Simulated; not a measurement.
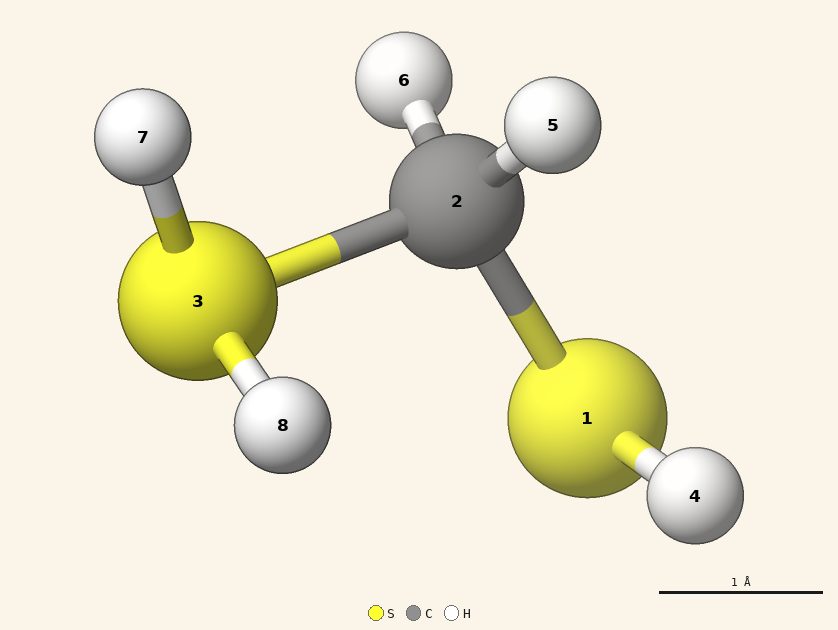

The atoms are numbered. State: charge +1, singlet. Computed geometry: PBE0-D4/def2-TZVP optimisation. No frequency run is at hand to confirm it as a minimum.

Give these bond angles: C2–S1–H4, S1–C2–S3, S1–C2–H5, S1–C2–H6, S3–C2–H5, S3–C2–H6, H5–C2–H6, C2–S3–H7, C2–S3–H8, H7–S3–H8.

```tsv
angle	degrees
C2–S1–H4	96.3
S1–C2–S3	109.4
S1–C2–H5	115.0
S1–C2–H6	109.2
S3–C2–H5	108.6
S3–C2–H6	103.6
H5–C2–H6	110.4
C2–S3–H7	102.5
C2–S3–H8	98.4
H7–S3–H8	93.8
```

Time and hardware: the PBE0-D4/def2-TZVP run behind this (8 atoms in its input) needed 17 s (wall time) on 2 threads of Arm Neoverse V2. The host was shared, and the program was a development build.
